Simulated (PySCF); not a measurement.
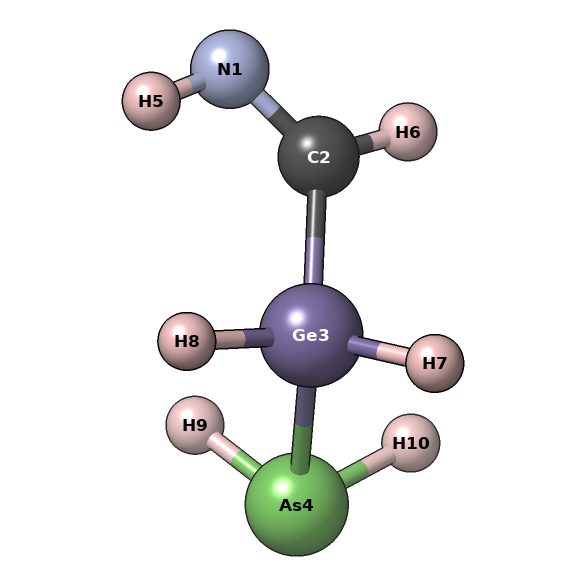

Numbered structure. Computed geometry: PBE0-D3(BJ)/def2-SVP optimisation. No frequency run is at hand to confirm it as a minimum.

Estimate the angles C2–N1–H5, N1–C2–Ge3, N1–C2–H6, Ge3–C2–H6, C2–Ge3–As4, C2–Ge3–H7, C2–Ge3–H8, As4–Ge3–H7, As4–Ge3–H8, Ge3–As4–H9, Ge3–As4–H10.

| angle | degrees |
| --- | --- |
| C2–N1–H5 | 111.3 |
| N1–C2–Ge3 | 126.4 |
| N1–C2–H6 | 117.0 |
| Ge3–C2–H6 | 116.7 |
| C2–Ge3–As4 | 112.0 |
| C2–Ge3–H7 | 110.8 |
| C2–Ge3–H8 | 107.1 |
| As4–Ge3–H7 | 107.9 |
| As4–Ge3–H8 | 109.2 |
| Ge3–As4–H9 | 91.8 |
| Ge3–As4–H10 | 91.5 |

The PBE0-D3(BJ)/def2-SVP geometry optimisation behind this (10 atoms in its input) took 36 s of wall time on one thread (processor not recorded).
